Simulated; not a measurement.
# Barriers and T(E) in Si/CoSi2, part 3 of 5

Wanted: barrier heights, local density of states and T(E) for Si/CoSi2. The semiconductor is Si diamond(111), undoped, with its far face capped by hydrogen, and the metal is CoSi2 fluorite(111) turned by 180 degrees (type B), in direct contact. After relaxation the nearest pair at the metal is Si–Si at 2.39 Å, along the normal. The common net has a side of 3.868 Å, which strains the semiconductor by +0.0 % and the metal by +2.1 %, against typed lattice constants near PBE's. The first steps treat the bulk crystals alone.

PBE DFT, plane waves, PAW files (the session's first sound run).

So far. Step 4 (Relaxing the interfaces): The largest force component on a free atom ends at 0.0034 eV/Å. At one or more of this run's solves the program warned of density in the dipole ramp over its bound, where dipole, forces and levels can be off.

### Step 5. The contact's transmission, atomic planes in the barrier 6, gap between the electrodes 11.86 Å

This step: PBE DFT, plane waves, PAW files; ballistic transmission by layer matching between semi-infinite leads.

System of this step: Si/CoSi2. The cell holds 54 atoms: 44 Si, 9 Co and 1 H. Its edges and angles: a = 3.868 Å, b = 3.868 Å, c = 96.237 Å, α = 90.0°, β = 90.0°, γ = 120.0°. Regions: left electrode, 20 atoms (20 Si); barrier, 6 atoms (6 Si); right electrode, 27 atoms (18 Si and 9 Co). Vacuum lies along c.

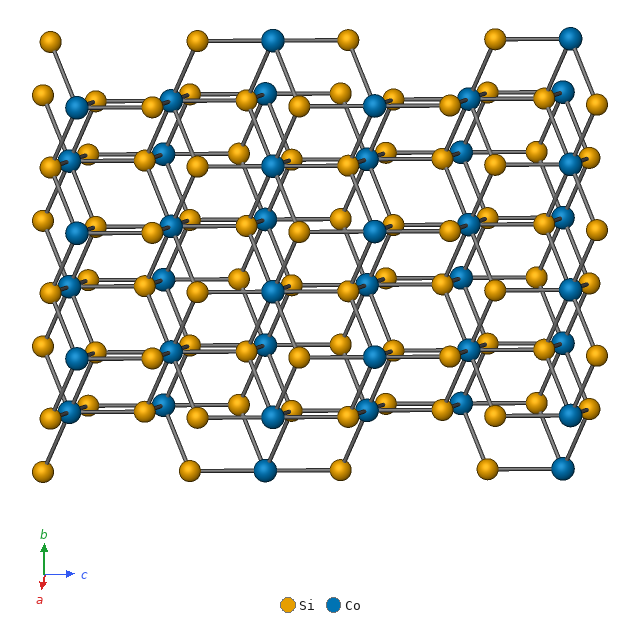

The cell of this step (silicon orange, cobalt blue, hydrogen pink). Drawn is a stretch of 17 Å of the 68 Å that the atoms span along c, seen along the normal of the bc plane, with neighbouring cells across it.

The semiconductor is one lead and the metal the other. The lead's open channels mark its band edges against the Fermi level.

File input.yaml:

```yaml
crystal:
  lattice:
    - [3.868, 0.0, 0.0]
    - [-1.934, 3.3497862618, 0.0]
    - [0.0, 0.0, 96.2372199901]
  atoms:
    - { symbol: Si, position: [0.66666667, 0.33333333, 0.1610603465] }
    - { symbol: Si, position: [0.0, 0.0, 0.1692641216] }
    - { symbol: Si, position: [0.0, 0.0, 0.1938754467] }
    - { symbol: Si, position: [0.33333333, 0.66666667, 0.2020792217] }
    - { symbol: Si, position: [0.33333333, 0.66666667, 0.2266905468] }
    - { symbol: Si, position: [0.66666667, 0.33333333, 0.2348943218] }
    - { symbol: Si, position: [0.66666667, 0.33333333, 0.2595056469] }
    - { symbol: Si, position: [0.0, 0.0, 0.267709422] }
    - { symbol: Si, position: [0.0, 0.0, 0.2923207471] }
    - { symbol: Si, position: [0.33333333, 0.66666667, 0.3005245221] }
    - { symbol: Si, position: [0.33333333, 0.66666667, 0.3251358472] }
    - { symbol: Si, position: [0.66666667, 0.33333333, 0.3333396222] }
    - { symbol: Si, position: [0.66666667, 0.33333333, 0.3579509473] }
    - { symbol: Si, position: [0.0, 0.0, 0.3661547224] }
    - { symbol: Si, position: [0.0, 0.0, 0.3907660475] }
    - { symbol: Si, position: [0.33333333, 0.66666667, 0.3989698225] }
    - { symbol: Si, position: [0.33333333, 0.66666667, 0.4235811476] }
    - { symbol: Si, position: [0.66666667, 0.33333333, 0.4317849226] }
    - { symbol: Si, position: [0.66666667, 0.33333333, 0.4563869968] }
    - { symbol: Si, position: [0.0, 0.0, 0.4645853872] }
    - { symbol: Si, position: [0.0, 0.0, 0.4891962349] }
    - { symbol: Si, position: [0.33333333, 0.66666667, 0.4973889592] }
    - { symbol: Si, position: [0.33333333, 0.66666667, 0.5220023873] }
    - { symbol: Si, position: [0.66666667, 0.33333333, 0.5301923009] }
    - { symbol: Si, position: [0.66666667, 0.33333333, 0.5548480286] }
    - { symbol: Si, position: [0.0, 0.0, 0.5630269763] }
    - { symbol: Si, position: [0.0, 0.0, 0.5878466674] }
    - { symbol: Co, position: [0.66666667, 0.33333333, 0.5943625452] }
    - { symbol: Si, position: [0.33333333, 0.66666667, 0.6007810152] }
    - { symbol: Si, position: [0.66666667, 0.33333333, 0.6172504592] }
    - { symbol: Co, position: [0.33333333, 0.66666667, 0.6248748074] }
    - { symbol: Si, position: [0.0, 0.0, 0.6324991556] }
    - { symbol: Si, position: [0.33333333, 0.66666667, 0.6489685996] }
    - { symbol: Co, position: [0.0, 0.0, 0.6565929478] }
    - { symbol: Si, position: [0.66666667, 0.33333333, 0.664217296] }
    - { symbol: Si, position: [0.0, 0.0, 0.68068674] }
    - { symbol: Co, position: [0.66666667, 0.33333333, 0.6883110882] }
    - { symbol: Si, position: [0.33333333, 0.66666667, 0.6959354365] }
    - { symbol: Si, position: [0.66666667, 0.33333333, 0.7124048805] }
    - { symbol: Co, position: [0.33333333, 0.66666667, 0.7200292287] }
    - { symbol: Si, position: [0.0, 0.0, 0.7276535769] }
    - { symbol: Si, position: [0.33333333, 0.66666667, 0.7441230209] }
    - { symbol: Co, position: [0.0, 0.0, 0.7517473691] }
    - { symbol: Si, position: [0.66666667, 0.33333333, 0.7593717173] }
    - { symbol: Si, position: [0.0, 0.0, 0.7758411613] }
    - { symbol: Co, position: [0.66666667, 0.33333333, 0.7834655095] }
    - { symbol: Si, position: [0.33333333, 0.66666667, 0.7910898578] }
    - { symbol: Si, position: [0.66666667, 0.33333333, 0.8075593018] }
    - { symbol: Co, position: [0.33333333, 0.66666667, 0.81518365] }
    - { symbol: Si, position: [0.0, 0.0, 0.8228079982] }
    - { symbol: Si, position: [0.33333333, 0.66666667, 0.8392774422] }
    - { symbol: Co, position: [0.0, 0.0, 0.8469017904] }
    - { symbol: Si, position: [0.66666667, 0.33333333, 0.8545261386] }
    - { symbol: H, position: [0.66666667, 0.33333333, 0.1454738614] }
kpoints:
  mp_grid: { grid: [8, 8, 1] }
scf:
  occupations: { method: fermi_dirac, width: 0.1 }
  max_iter: 150
hamiltonian:
  xc: pbe
efield:
  axis: 3
  dipole_correction: true
output:
  transmission:
    kmesh: [12, 12]
    e_range: [-2.5, 2.5]
    de: 0.05
    leads: [[8, 10], [39, 42]]
  dos: { projected: true, e_range: [-6, 5], de: 0.05 }
  write_potential: true
  write_density: true
  volumetric_format: npy
  elf: true
```

Command:

```
dft run input.yaml --threads 8 --pin off --max-ram 24576MiB --backend cpu --events-out ev --progress --plain --runs-dir out
```

Numbers of over 12 decimals in the logs are rounded to 6 here.

Output:

```text
[...]
Crystal: 54 atoms, lattice volume = 1246.943 Å³
Basis set: ecut = 420 eV, 24585 PW (Γ)
Bands: 219, of which v1, the nominal top of the filled ones, is band 165 counted from 1 (164 counted from 0)
Symmetry: 6 space group operations
[...]
k-points: 10 of 64 (time reversal used)
[...]
SCF iter   1: F=—  HF=-74137.494219 eV  |F-HF|=—  |Δ(HF+E_count)|=         —  Δρ=6.52e-3  dr2=1.25e1  ethr=1.77e-3  p=-0.068 e·Å  D=-9.92e-3 V/Å  ΔV_dip=0.96 eV  dr2_dipole=6.28e-1  V_vac-E_F(+/−)=4.62/3.67 eV  ⟨swp⟩=9.6  Hψ=12214  notcnv=0  defer=88
[...]
SCF iter  17: F=-74137.399239 eV  HF=-74137.399239 eV  |F-HF|=1.32e-8  |Δ(HF+E_count)|=   2.29e-7  Δρ=9.43e-7  dr2=3.33e-8  ethr=3.03e-11  p=-0.042 e·Å  D=-6.08e-3 V/Å  ΔV_dip=0.58 eV  dr2_dipole=1.32e-10  V_vac-E_F(+/−)=4.96/4.38 eV  ⟨swp⟩=18.2  Hψ=8640  notcnv=0
SCF 1 converged in 17 iterations: F = -74137.399239 eV  dr2 = 3.33e-8
[...]
transmission: 112 of 1064 steps passed
transmission: 215 of 1064 steps passed
[...]
transmission: 1064 of 1064 steps passed
WARN: The output density's exchange-correlation potential varies sharply where the density is thin. Do not read a vacuum level from v_tot or v_xc, or from such a field of the output density. On a cell that repeats whose density bears no net charge and no dipole along the vacuum's axis use v_es (v_loc + v_h of the components); under efield.dipole_correction with no amplitude use v_es + v_field, which holds any externa [...]
SCF converged after 17 iterations
Free energy (F): -74137.399239 eV
[...]
Internal energy: -74137.011869 eV  (E = F + TS)
E sigma→0 (E₀):  -74137.205554 eV
Entropy (-TS):   -0.387371 eV (-7.174 meV/atom)
Fermi energy:    4.878070 eV
Dipole field:    D = -0.006083 V/Å  (p = -0.041920 e·Å, saw-weighted, corrected)
Work function:   Φ+ = 4.9604 eV   Φ− = 4.3750 eV
[...]
--- Band table (eV; the first three rows and the last of 10) ---
  k-point 0: bands = [... 161 lower, 6.0805, 6.0970, 6.1489, 6.2016, 6.2410, 6.2892, 6.3610, 6.4502, ... 50 higher]
  k-point 1: bands = [... 161 lower, 5.7020, 5.7669, 5.9905, 6.1519, 6.3212, 6.3577, 6.4227, 6.5218, ... 50 higher]
  k-point 2: bands = [... 161 lower, 4.7715, 4.7850, 5.0958, 5.3658, 5.4150, 5.7049, 5.7843, 5.8331, ... 50 higher]
  k-point 9: bands = [... 161 lower, 4.0556, 4.1890, 4.3190, 4.4141, 4.4222, 4.4571, 4.4656, 4.9501, ... 50 higher]
--- Transmission ---
  basis      : 121 plane waves across, 56 finite elements along
  points     : 19, standing for a mesh of 12 x 12
  energies   : 101 from -2.500000 to 2.500000 eV about the Fermi level, 0.050000 eV apart; the leads are filled to 0.000000 eV, and channels, transmission and decay are at 0.000000 eV
  crystal 0  : Si2, at the sites [8, 10], period 3.1580 Å, over 41.05 Å; its Hamiltonian steps by up to 11.9 meV
    offset         : up to 0.0000 Å between an atom of the period and one for which it stands
    channels       : 0.000000e0 a spin
    conductance    : none, the energies end too early or step too widely for 300 K: set another output.transmission.e_range or a lower de, or, where they end at an eighth of basis.ecutwfc, a higher one
    slowest decay  : 0.0741 /Å at (0.0000, 0.0000)
  crystal 1  : Si2Co1, at the sites [39, 42], period 3.0525 Å, over 25.44 Å; its Hamiltonian steps by up to 7.3 meV
[...]
channels       : 1.270833e0 a spin
[...]
slowest decay  : 0.0674 /Å at (0.4167, 0.0833)
  junction   : crystal 0 to crystal 1, 36.03 to 67.77 Å
    transmission   : 0.000000e0 a spin
[...]
```

It took 3.9 min on 8 threads of Arm Neoverse V2, shared host; peak memory 9.7 GiB.

This step gave:

```
free energy                                         : -74137.3992 eV
Fermi energy                                        : 4.878 eV
level to which the leads are filled                 : 0 eV from the Fermi level
transmission at the Fermi level (a spin, zone mean) : 0
channels of the lower lead                          : 0
channels of the upper lead                          : 1.271
potential step in the lower lead                    : 11.9 meV
potential step in the upper lead                    : 7.3 meV
work function, upper face                           : 4.960 eV
work function, lower face                           : 4.375 eV
dipole moment                                       : -0.04192 e·Å
dipole field                                        : -0.006083 V/Å
```

One spin. Transmission, zone mean against energy, zero at the Fermi level:

| energy (eV) | transmission, zone mean |
| --- | --- |
| -2.500 | 0.679 |
| -2.000 | 0.712 |
| -1.900 | 0.778 |
| -1.500 | 0.846 |
| -1.000 | 0.233 |
| -0.500 | 0.0617 |
| 0.000 | 0 |
| 0.500 | 0.00389 |
| 1.000 | 0.0649 |
| 1.500 | 0.133 |
| 2.000 | 0.459 |
| 2.500 | 1.03 |

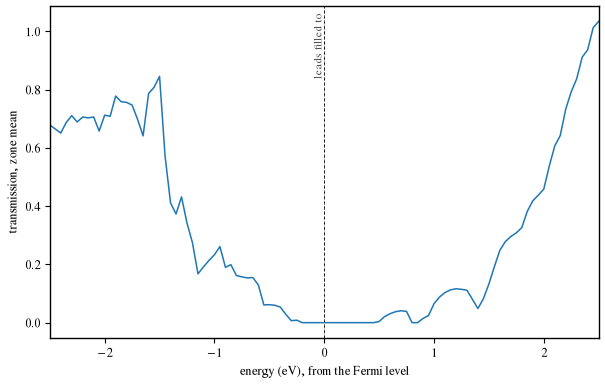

Transmission, zone mean, plotted against energy.

One spin. Table of open channels, zone mean by energy, zero at the Fermi level:

| energy (eV) | lower lead | upper lead |
| --- | --- | --- |
| -2.500 | 1.63 | 1.40 |
| -2.000 | 1.59 | 1.55 |
| -1.500 | 1.22 | 1.90 |
| -1.000 | 0.646 | 1.63 |
| -0.500 | 0.146 | 1.79 |
| 0.000 | 0 | 1.27 |
| 0.500 | 0.125 | 0.986 |
| 1.000 | 0.583 | 0.597 |
| 1.500 | 1.36 | 0.715 |
| 2.000 | 2.07 | 1.22 |
| 2.500 | 2.03 | 1.83 |

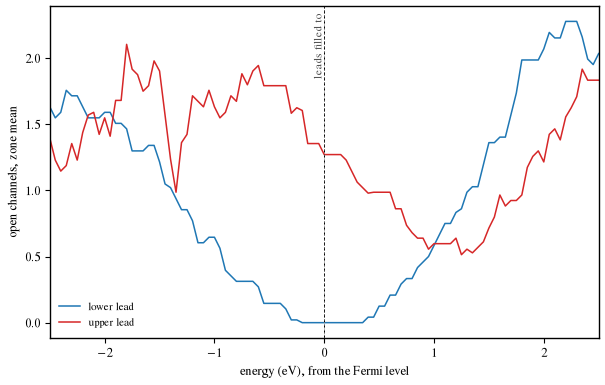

Open channels, zone mean, plotted against energy.

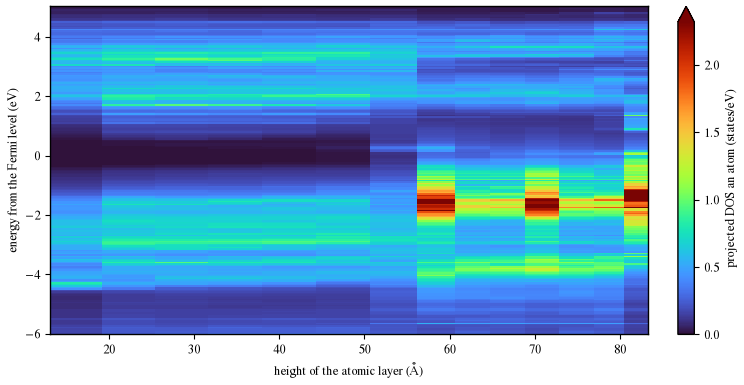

Projected DOS an atom over height of the atomic layer and energy from the Fermi level. Layers: H Si Si Si Si Si Si Si Si Si Si Si Si Si Si Si Si Si Si Si Si Si Si Si Si Si Si Si Co Si Si Co Si Si Co Si Si Co Si Si Co Si Si Co Si Si Co Si Si Co Si Si Co Si; projections on atoms miss part of the total, and the computed bands can run out at the top of the range; a column is the mean of 4 neighbouring layers, the last of those left over.

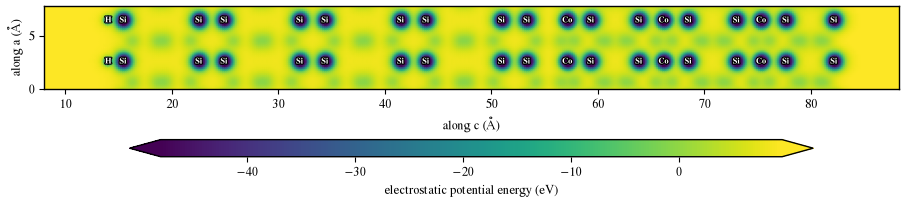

Electrostatic potential energy in the ca plane at fractional y = 0.333, with atoms of Si and Co and H within 0.2 Å of it. With pseudopotentials it is smooth inside the atoms' cores, unlike the true potential. The far vacuum is left out of the map.

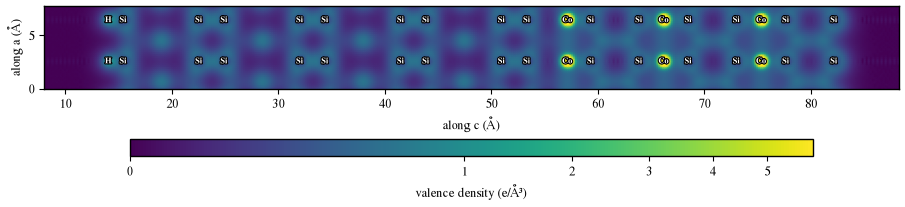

Valence density in the ca plane at fractional y = 0.333, with atoms of Si and Co and H within 0.2 Å of it. It is the smooth field of the valence electrons, not physical close to the nuclei. The colour scale is stretched toward low values. The far vacuum is left out of the map.

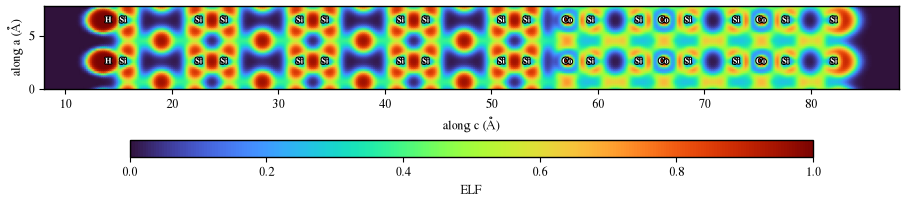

ELF in the ca plane at fractional y = 0.333, with atoms of Si and Co and H within 0.2 Å of it. It is the smooth field of the valence electrons, not physical close to the nuclei. The far vacuum is left out of the map.

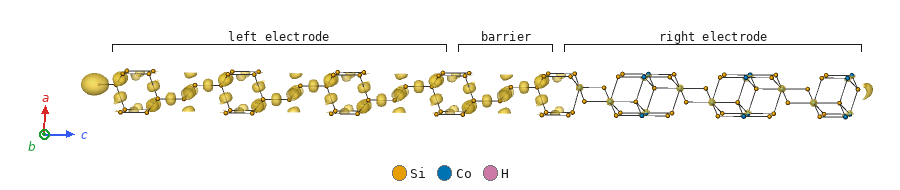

Surface of ELF = 0.85. H lies hidden behind other atoms in this view.

The semiconductor's channels close between -0.25 and +0.40 eV. In the worse lead the potential repeats within 12 meV, which the program lets pass.

[end of part 3 of 5]

[Logs are printed without paths, hosts, clocks, repeated set-up lines and the standing remarks that a program may print on its own settings, such as how far it seeks lower states.]

[Hosts, paths, dates, database ids (printed as entryN), source tags and the programs' standing remarks are cut or masked in the printed files.]
